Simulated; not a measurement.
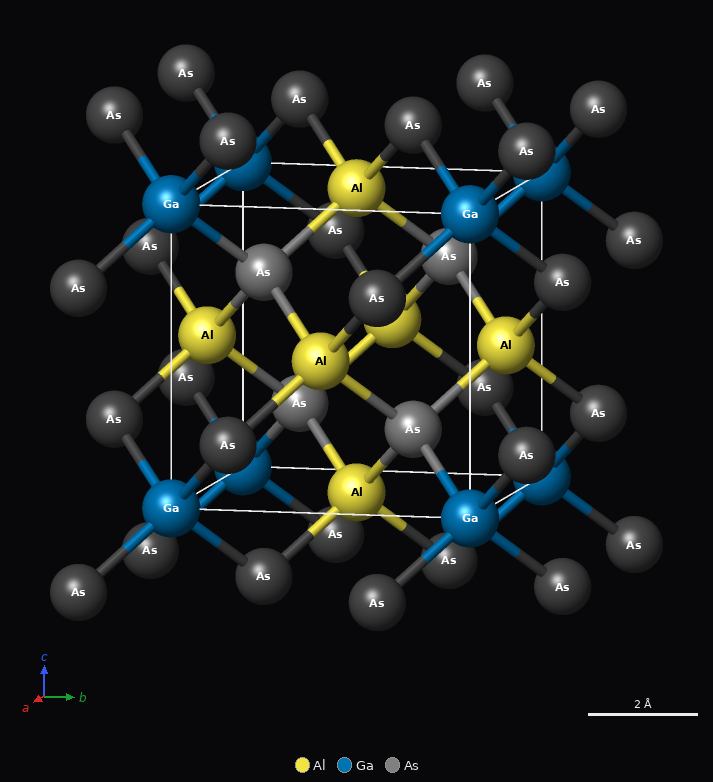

Figure 1. The structure (ball-and-stick view of the cell of the calculation, seen slightly off an axis; neighbours outside the cell are drawn fainter). An atom can appear more than once, as a periodic image. Near neighbours in the periodic cell (some may lie outside the picture): Al has 4 As at 2.46 Å; Ga has 4 As at 2.46 Å; As has 3 Al at 2.46 Å and 1 Ga at 2.46 Å.

## Run report: Al₃GaAs₄, single-point calculation

Al₃GaAs₄ (P-43m, 8 atoms in the cell), set up with DFT, PBEsol, plane waves, PAW.

## Input file
```yaml
crystal:
  lattice:
    - [5.6715712342, 0.0, 0.0]
    - [0.0, 5.6715712342, 0.0]
    - [0.0, 0.0, 5.6715712342]
  atoms:
    - { symbol: Al, position: [0.5, 0.5, 0.0], spin: 2.0 }
    - { symbol: Al, position: [0.5, 0.0, 0.5], spin: -0.5 }
    - { symbol: Al, position: [0.0, 0.5, 0.5], spin: -4.0 }
    - { symbol: Ga, position: [0.0, 0.0, 0.0], spin: 0.5 }
    - { symbol: As, position: [0.7498299457, 0.7498299457, 0.2501700543], spin: 4.0 }
    - { symbol: As, position: [0.7498299457, 0.2501700543, 0.7498299457], spin: -1.0 }
    - { symbol: As, position: [0.2501700543, 0.7498299457, 0.7498299457], spin: -1.0 }
    - { symbol: As, position: [0.2501700543, 0.2501700543, 0.2501700543], spin: 4.0 }
basis:
  ecutwfc: 420
kpoints:
  mp_grid: { grid: [4, 4, 4] }
hamiltonian:
  xc: pbesol
scf:
  occupations: { method: fixed }
output:
  forces: true
  eigenvalues: true
  stress: true
magnetization:
  spin_polarized: true
```

Machine: 4 threads of Intel Xeon (Sapphire Rapids), 16 GiB of memory available, shared host.

Command:
```bash
dft run input.yaml --threads 4 --pin off --max-ram 12288MiB --backend cpu --events-out ev --progress --plain --runs-dir out
```

## Output
```
Error: inconsistent input (scf.occupations.method, magnetization): a σ = 0 step fill (method: fixed, or a smearing width below the step floor) with no hard lock on the total moment puts the same N_el/2 bands in each spin channel, which gives a total moment of zero, but the starting moments sum to +4.0000 μB; make the starting moments (crystal.atoms[].spin / magnetization.per_species / magnetization.initial_magnetization) sum to zero, or set magnetization.spin_locking.lock_magnetization: hard with an even integer magnetization.initial_magnetization, or use a smearing method with a finite width, such as fermi_dirac
```

## Outcome

```csv
quantity,value
outcome,refused by the program
space group (tolerance 0.01 Å),P-43m (215)
```

## Diagnosis

Settings chosen away from the usual ones: magnetization set to {"spin_polarized": true}; kpoints.mp_grid.grid set to [4, 4, 4] (from [6, 6, 6]). The program refused the input: “inconsistent input (scf.occupations.method, magnetization): a σ = 0 step fill (method: fixed, or a smearing width below the step floor) with no hard lock on the total moment puts the same N_el/2 bands in each spin channel, which gives a total moment of zero, but the starting moments sum to +4.0000 μB …”

Timing: the run behind this (8 atoms in its input) lasted 0.1 s of wall time on 4 threads of Intel Xeon Platinum 8488C (Sapphire Rapids). The machine was shared with other jobs. The program was a development build.
